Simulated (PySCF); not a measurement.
# Geometry relaxation of GeSiH₆O₂

GeSiH₆O₂, computed with PBE0-D3(BJ)/def2-SVPD geometry optimisation, gas phase (PySCF 2.14.0).

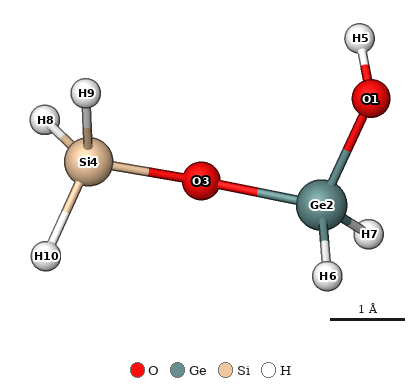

*The starting structure (ball-and-stick view, seen on its broad side; atoms are numbered from 1 in the order of the input). Sticks mark near contacts.*

Input file:
```
{"job": {"xc": "PBE0", "basis": "def2-SVPD", "d3": "d3bj", "grid": 2, "kind": "geom"}, "charge": 0, "multiplicity": 1}
O     -1.880794     0.985522    -0.923821
Ge    -1.372622    -0.481095    -0.168734
O      0.180139    -0.201198     0.547501
Si     1.778318     0.005393     0.342923
H     -1.775733     1.803584    -0.440370
H     -1.293948    -1.458204    -1.295594
H     -2.232381    -0.842415     1.007296
H      2.187883     0.569027     1.626989
H      2.036999     0.923729    -0.768868
H      2.372138    -1.304342     0.072677
```

The first line tells a small driver script what to run in PySCF; the rest is the geometry in Å.

Run on 1 CPU thread, shared host.

Run as:
```bash
OMP_NUM_THREADS=1 python <driver script> task.json out
```

The program's output:
```
step   0  E = -2519.61511460  max force = 0.022725
step   1  E = -2519.62085200  max force = 0.015221
step   2  E = -2519.62214365  max force = 0.004148
step   3  E = -2519.62237461  max force = 0.003476
step   4  E = -2519.62259469  max force = 0.003592
step   5  E = -2519.62282903  max force = 0.004177
step   6  E = -2519.62294098  max force = 0.002838
step   7  E = -2519.62301797  max force = 0.000894
step   8  E = -2519.62305003  max force = 0.001029
step   9  E = -2519.62309786  max force = 0.001830
step  10  E = -2519.62320266  max force = 0.003002
step  11  E = -2519.62339908  max force = 0.004279
step  12  E = -2519.62349905  max force = 0.002560
step  13  E = -2519.62356087  max force = 0.000851
step  14  E = -2519.62355883  max force = 0.000871
step  15  E = -2519.62358441  max force = 0.000259
step  16  E = -2519.62358714  max force = 0.000213
optimisation converged
```

Trajectory as extended XYZ (Å, eV, eV/Å), 17 frames, from step=0 to step=16:
```
10
Properties=species:S:1:pos:R:3:forces:R:3 step=0 energy=-68562.21951
O    -1.8808    0.9855   -0.9238   -0.5165   1.1686  -0.9011
Ge   -1.3726   -0.4811   -0.1687   -0.1221  -0.6816   0.3475
O     0.1801   -0.2012    0.5475   -0.4232  -0.0659   0.4989
Si    1.7783    0.0054    0.3429    0.2174   0.0562   0.0520
H    -1.7757    1.8036   -0.4404   -0.0053   0.1380   0.1814
H    -1.2939   -1.4582   -1.2956    0.0156  -0.5518  -0.5099
H    -2.2324   -0.8424    1.0073   -0.4676  -0.2074   0.4219
H     2.1879    0.5690    1.6270    0.5823   0.2306   0.4084
H     2.0370    0.9237   -0.7689    0.2494   0.3575  -0.4044
H     2.3721   -1.3043    0.0727    0.4699  -0.4441  -0.0947
10
Properties=species:S:1:pos:R:3:forces:R:3 step=1 energy=-68562.37563
O    -1.9008    1.0563   -1.0619    0.2969  -0.7827   0.3559
Ge   -1.3732   -0.4869   -0.2615    0.2561   0.5767  -0.1149
O     0.2219   -0.2036    0.5150   -0.5435  -0.1088  -0.1519
Si    1.8556    0.0089    0.2860    0.0201  -0.0166  -0.0370
H    -1.8453    1.8079   -0.4650   -0.0354   0.0631   0.0192
H    -1.2665   -1.5195   -1.4057    0.0041   0.1942   0.1783
H    -2.3197   -0.8608    0.9046    0.1716   0.0819  -0.1875
H     2.4407    0.5723    1.5411   -0.0856  -0.0075  -0.0358
H     2.1277    0.9495   -0.8439   -0.0269  -0.0230   0.0027
H     2.5234   -1.3005    0.0045   -0.0575   0.0226  -0.0289
10
Properties=species:S:1:pos:R:3:forces:R:3 step=2 energy=-68562.41077
O    -1.8613    1.0376   -1.0548    0.1155  -0.1826   0.1583
Ge   -1.3556   -0.4811   -0.2534    0.0612   0.2133  -0.1312
O     0.2088   -0.2029    0.5327   -0.1232  -0.0302   0.1033
Si    1.8365    0.0078    0.2824    0.0459   0.0006  -0.0579
H    -1.8287    1.7944   -0.4608   -0.0508   0.0208  -0.0471
H    -1.2266   -1.4995   -1.3869   -0.0022  -0.0176  -0.0185
H    -2.3084   -0.8484    0.8879   -0.0176  -0.0047   0.0192
H     2.4228    0.5697    1.5332   -0.0155   0.0033  -0.0029
H     2.0875    0.9489   -0.8504   -0.0022  -0.0045  -0.0056
H     2.4888   -1.3029   -0.0168   -0.0110   0.0018  -0.0176
10
Properties=species:S:1:pos:R:3:forces:R:3 step=3 energy=-68562.41706
O    -1.8360    1.0308   -1.0542    0.0332   0.0462   0.0207
Ge   -1.3450   -0.4768   -0.2465   -0.0325  -0.0150  -0.0907
O     0.2043   -0.2032    0.5577    0.0185  -0.0033   0.1787
Si    1.8289    0.0063    0.2836    0.0354   0.0057  -0.0727
H    -1.8350    1.7961   -0.4708   -0.0414  -0.0023  -0.0345
H    -1.1991   -1.4952   -1.3783   -0.0087  -0.0221  -0.0154
H    -2.3163   -0.8437    0.8799   -0.0138  -0.0090   0.0183
H     2.4308    0.5615    1.5291    0.0019  -0.0001   0.0028
H     2.0616    0.9521   -0.8491    0.0039   0.0016  -0.0017
H     2.4698   -1.3042   -0.0381    0.0035  -0.0018  -0.0056
10
Properties=species:S:1:pos:R:3:forces:R:3 step=4 energy=-68562.42305
O    -1.8010    1.0256   -1.0606   -0.0166   0.1692  -0.1045
Ge   -1.3314   -0.4716   -0.2355   -0.0684  -0.1574  -0.0303
O     0.2004   -0.2049    0.6024    0.0756   0.0125   0.1847
Si    1.8198    0.0038    0.2869    0.0141   0.0109  -0.0750
H    -1.8523    1.8012   -0.4945   -0.0245  -0.0190   0.0062
H    -1.1617   -1.4938   -1.3619   -0.0080  -0.0120  -0.0077
H    -2.3314   -0.8373    0.8672   -0.0007  -0.0007   0.0133
H     2.4529    0.5421    1.5235    0.0124  -0.0048   0.0057
H     2.0237    0.9626   -0.8406    0.0049   0.0050   0.0031
H     2.4448   -1.3041   -0.0738    0.0112  -0.0036   0.0046
10
Properties=species:S:1:pos:R:3:forces:R:3 step=5 energy=-68562.42943
O    -1.7385    1.0191   -1.0782   -0.0281   0.1906  -0.1947
Ge   -1.3103   -0.4667   -0.2170   -0.0792  -0.2148   0.0415
O     0.1941   -0.2101    0.6803    0.0725   0.0235   0.1085
Si    1.8014    0.0022    0.2924    0.0000   0.0173  -0.0469
H    -1.8725    1.8031   -0.5396   -0.0083  -0.0256   0.0608
H    -1.1035   -1.4988   -1.3296   -0.0005   0.0027   0.0031
H    -2.3559   -0.8223    0.8474    0.0122   0.0142   0.0053
H     2.4922    0.5029    1.5132    0.0174  -0.0091   0.0049
H     1.9562    0.9909   -0.8172    0.0018   0.0054   0.0079
H     2.4006   -1.2968   -0.1385    0.0122  -0.0041   0.0097
10
Properties=species:S:1:pos:R:3:forces:R:3 step=6 energy=-68562.43247
O    -1.7001    1.0137   -1.0958   -0.0068   0.1014  -0.1459
Ge   -1.3010   -0.4683   -0.2069   -0.0453  -0.1327   0.0514
O     0.1901   -0.2137    0.7221    0.0300   0.0197   0.0210
Si    1.7894    0.0051    0.2951   -0.0017   0.0127  -0.0144
H    -1.8748    1.7957   -0.5661   -0.0053  -0.0194   0.0630
H    -1.0761   -1.5114   -1.3061    0.0026   0.0063   0.0089
H    -2.3704   -0.8064    0.8392    0.0122   0.0177   0.0006
H     2.5151    0.4749    1.5082    0.0094  -0.0082   0.0022
H     1.9171    1.0187   -0.7951   -0.0008   0.0042   0.0080
H     2.3746   -1.2847   -0.1813    0.0057  -0.0018   0.0054
10
Properties=species:S:1:pos:R:3:forces:R:3 step=7 energy=-68562.43457
O    -1.6764    1.0045   -1.1174    0.0122  -0.0117  -0.0291
Ge   -1.2993   -0.4742   -0.2016    0.0145  -0.0073   0.0259
O     0.1877   -0.2146    0.7406   -0.0156   0.0088  -0.0460
Si    1.7826    0.0122    0.2961   -0.0045   0.0005   0.0117
H    -1.8686    1.7802   -0.5836   -0.0055  -0.0055   0.0270
H    -1.0691   -1.5333   -1.2838    0.0012   0.0017   0.0095
H    -2.3798   -0.7849    0.8407    0.0048   0.0122  -0.0012
H     2.5290    0.4481    1.5097   -0.0028  -0.0042   0.0004
H     1.8977    1.0526   -0.7696   -0.0017   0.0033   0.0049
H     2.3601   -1.2671   -0.2180   -0.0027   0.0021  -0.0032
10
Properties=species:S:1:pos:R:3:forces:R:3 step=8 energy=-68562.43544
O    -1.6663    0.9924   -1.1340    0.0135  -0.0435   0.0326
Ge   -1.3002   -0.4795   -0.1982    0.0293   0.0357   0.0053
O     0.1871   -0.2140    0.7428   -0.0216   0.0046  -0.0529
Si    1.7806    0.0192    0.2959   -0.0033  -0.0048   0.0194
H    -1.8615    1.7665   -0.5981   -0.0054   0.0023  -0.0049
H    -1.0734   -1.5544   -1.2646   -0.0005  -0.0040   0.0060
H    -2.3830   -0.7653    0.8480   -0.0018   0.0045  -0.0003
H     2.5337    0.4252    1.5158   -0.0048  -0.0017   0.0002
H     1.8933    1.0834   -0.7461   -0.0006   0.0031   0.0028
H     2.3535   -1.2499   -0.2481   -0.0048   0.0037  -0.0081
10
Properties=species:S:1:pos:R:3:forces:R:3 step=9 energy=-68562.43674
O    -1.6465    0.9623   -1.1660    0.0075  -0.0549   0.0941
Ge   -1.3007   -0.4893   -0.1880    0.0279   0.0604  -0.0192
O     0.1873   -0.2128    0.7474   -0.0128   0.0040  -0.0452
Si    1.7773    0.0339    0.2955   -0.0008  -0.0104   0.0244
H    -1.8488    1.7412   -0.6388   -0.0029   0.0098  -0.0450
H    -1.0833   -1.5982   -1.2201   -0.0025  -0.0107   0.0007
H    -2.3883   -0.7254    0.8648   -0.0094  -0.0067   0.0014
H     2.5447    0.3710    1.5273   -0.0033  -0.0002   0.0001
H     1.8857    1.1501   -0.6904    0.0015   0.0035   0.0011
H     2.3367   -1.2091   -0.3187   -0.0052   0.0052  -0.0125
10
Properties=species:S:1:pos:R:3:forces:R:3 step=10 energy=-68562.43959
O    -1.6057    0.8887   -1.2318   -0.0057  -0.0475   0.1544
Ge   -1.3018   -0.5083   -0.1613    0.0172   0.0697  -0.0530
O     0.1898   -0.2106    0.7582    0.0091   0.0097  -0.0201
Si    1.7713    0.0655    0.2949   -0.0031  -0.0228   0.0243
H    -1.8241    1.6876   -0.7411    0.0052   0.0150  -0.0930
H    -1.1082   -1.6893   -1.1138   -0.0054  -0.0168  -0.0061
H    -2.3977   -0.6383    0.9006   -0.0191  -0.0212   0.0057
H     2.5740    0.2375    1.5381    0.0025   0.0011   0.0008
H     1.8744    1.2923   -0.5491    0.0025   0.0058   0.0006
H     2.2920   -1.1015   -0.4815   -0.0032   0.0070  -0.0136
10
Properties=species:S:1:pos:R:3:forces:R:3 step=11 energy=-68562.44494
O    -1.5062    0.7120   -1.3574   -0.0352  -0.0197   0.2200
Ge   -1.3005   -0.5414   -0.0990    0.0076   0.0486  -0.0924
O     0.1967   -0.2110    0.7938    0.0403   0.0329   0.0185
Si    1.7540    0.1318    0.2957   -0.0150  -0.0548  -0.0004
H    -1.7684    1.5566   -0.9755    0.0271   0.0087  -0.1415
H    -1.1624   -1.8547   -0.8685   -0.0147  -0.0231  -0.0138
H    -2.4136   -0.4492    0.9484   -0.0347  -0.0321   0.0077
H     2.6472   -0.0849    1.4678    0.0205   0.0103  -0.0004
H     1.8641    1.5444   -0.1713   -0.0016   0.0168   0.0023
H     2.1530   -0.7800   -0.8208    0.0056   0.0124   0.0000
10
Properties=species:S:1:pos:R:3:forces:R:3 step=12 energy=-68562.44766
O    -1.4945    0.6934   -1.3603   -0.0325   0.0051   0.1316
Ge   -1.2993   -0.5452   -0.0895   -0.0113   0.0268  -0.0600
O     0.1981   -0.2137    0.8024    0.0382   0.0204   0.0252
Si    1.7510    0.1374    0.2961   -0.0105  -0.0223  -0.0025
H    -1.7585    1.5491   -1.0071    0.0255  -0.0016  -0.0940
H    -1.1669   -1.8660   -0.8478   -0.0087  -0.0179  -0.0093
H    -2.4182   -0.4423    0.9516   -0.0199  -0.0269   0.0086
H     2.6596   -0.1106    1.4504    0.0128   0.0046  -0.0018
H     1.8567    1.5632   -0.1319    0.0017   0.0078   0.0024
H     2.1359   -0.7417   -0.8507    0.0047   0.0040  -0.0002
10
Properties=species:S:1:pos:R:3:forces:R:3 step=13 energy=-68562.44934
O    -1.5234    0.7263   -1.3257   -0.0088  -0.0116  -0.0438
Ge   -1.3022   -0.5401   -0.0940   -0.0141  -0.0096   0.0062
O     0.1990   -0.2140    0.7966    0.0059  -0.0009   0.0233
Si    1.7559    0.1245    0.2955   -0.0018   0.0242  -0.0025
H    -1.7620    1.5926   -0.9850    0.0076   0.0063   0.0194
H    -1.1604   -1.8338   -0.8991    0.0045   0.0062   0.0008
H    -2.4186   -0.5029    0.9563    0.0109  -0.0004   0.0037
H     2.6535   -0.0395    1.4737   -0.0065  -0.0062  -0.0002
H     1.8508    1.5249   -0.2140    0.0035  -0.0043   0.0007
H     2.1714   -0.8143   -0.7911   -0.0011  -0.0037  -0.0075
10
Properties=species:S:1:pos:R:3:forces:R:3 step=14 energy=-68562.44928
O    -1.4792    0.6429   -1.3699   -0.0115   0.0045  -0.0448
Ge   -1.3008   -0.5550   -0.0645   -0.0024  -0.0175   0.0079
O     0.2036   -0.2176    0.8167   -0.0074   0.0056   0.0168
Si    1.7451    0.1567    0.2938    0.0056  -0.0019  -0.0090
H    -1.7288    1.5268   -1.0880    0.0064   0.0079   0.0257
H    -1.1841   -1.8957   -0.7925    0.0024   0.0034   0.0020
H    -2.4230   -0.4311    0.9730    0.0070   0.0002   0.0002
H     2.6878   -0.1809    1.3974    0.0016  -0.0008   0.0001
H     1.8518    1.6112   -0.0256   -0.0030  -0.0009  -0.0014
H     2.0914   -0.6337   -0.9272    0.0013  -0.0004   0.0025
10
Properties=species:S:1:pos:R:3:forces:R:3 step=15 energy=-68562.44998
O    -1.5000    0.6792   -1.3535   -0.0124  -0.0039  -0.0049
Ge   -1.3016   -0.5489   -0.0782    0.0001  -0.0029  -0.0028
O     0.2009   -0.2145    0.8076   -0.0012   0.0062   0.0133
Si    1.7495    0.1433    0.2940    0.0009  -0.0006  -0.0048
H    -1.7423    1.5547   -1.0389    0.0096   0.0019   0.0037
H    -1.1726   -1.8705   -0.8383    0.0016   0.0011  -0.0014
H    -2.4194   -0.4607    0.9670    0.0011  -0.0021   0.0004
H     2.6717   -0.1187    1.4349    0.0001  -0.0006  -0.0013
H     1.8506    1.5764   -0.1119    0.0000   0.0004  -0.0005
H     2.1271   -0.7167   -0.8693    0.0004   0.0006  -0.0017
10
Properties=species:S:1:pos:R:3:forces:R:3 step=16 energy=-68562.45005
O    -1.5030    0.6808   -1.3510   -0.0110  -0.0040  -0.0050
Ge   -1.3016   -0.5493   -0.0780    0.0023  -0.0036  -0.0011
O     0.2008   -0.2137    0.8079   -0.0033   0.0060   0.0101
Si    1.7491    0.1433    0.2929    0.0017  -0.0011  -0.0044
H    -1.7400    1.5569   -1.0344    0.0085   0.0021   0.0042
H    -1.1709   -1.8688   -0.8414    0.0016   0.0011  -0.0006
H    -2.4186   -0.4657    0.9685    0.0006  -0.0014   0.0000
H     2.6714   -0.1125    1.4350    0.0001  -0.0004  -0.0011
H     1.8490    1.5746   -0.1199   -0.0003   0.0004  -0.0003
H     2.1277   -0.7219   -0.8663   -0.0002   0.0009  -0.0017
```

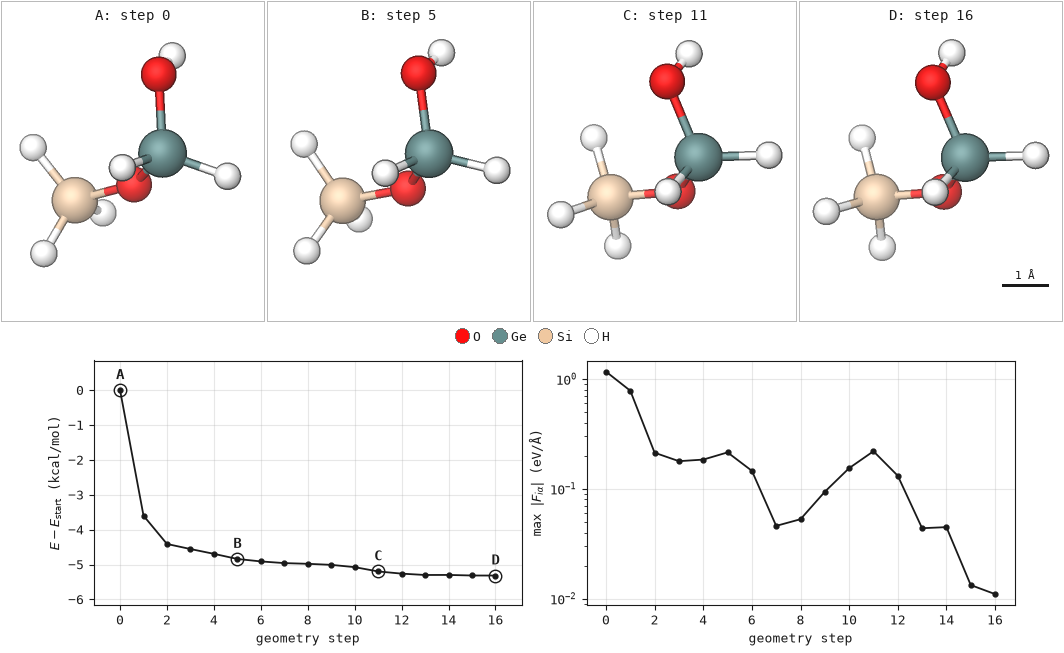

*Frames of the relaxation (ball-and-stick view, seen at a tilt) above the curves, on which the letters mark them (steps are counted from 0).*

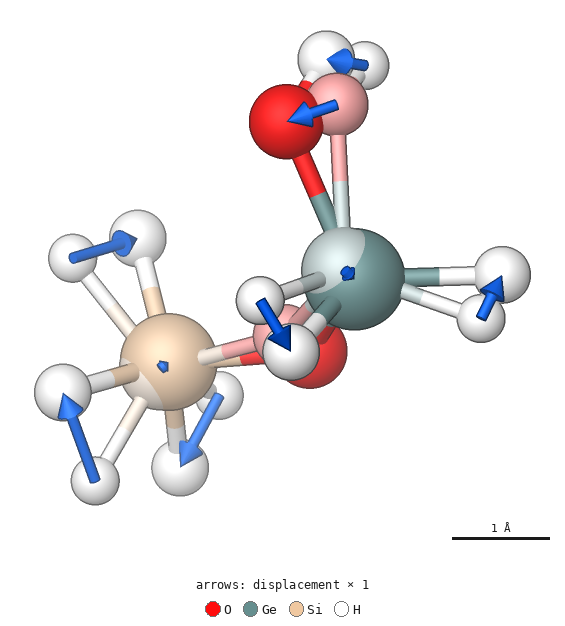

*Start (faint) and end (solid) with the displacements as blue arrows, at true length (ball-and-stick view, seen at a tilt). The two geometries are laid on each other by the best rigid fit.*

H10 moves most after the best rigid fit: 1.04 Å. Largest moves by element: H 1.04 Å, O 0.57 Å, Ge 0.16 Å, Si 0.11 Å. Among the contacts that change: O3–Si4 1.624 → 1.670 Å, Ge2–O3 1.733 → 1.776 Å, Ge2–H6 1.494 → 1.530 Å, Si4–H10 1.463 → 1.495 Å. Among the angles that change: Ge2–O3–Si4 148.2° → 132.1°, O3–Si4–H8 102.4° → 107.5°, H8–Si4–H10 113.2° → 109.8°. After 16 geometry steps the energy has fallen by 5.32 kcal/mol. Largest force component: 1.2 eV/Å at the start, 0.011 eV/Å at the end. (Atoms are counted from 1 in the order of the input.)

Summary:

| quantity | value |
| --- | --- |
| outcome | converged |
| total energy | −2519.623587 hartree |
| dipole moment | 1.12 D |
| point group | C1 |
| wall time | 3.2 min |
| peak memory | 0.67 GiB |

Hardware used: one thread of Arm Neoverse V1. The machine was shared with other jobs.
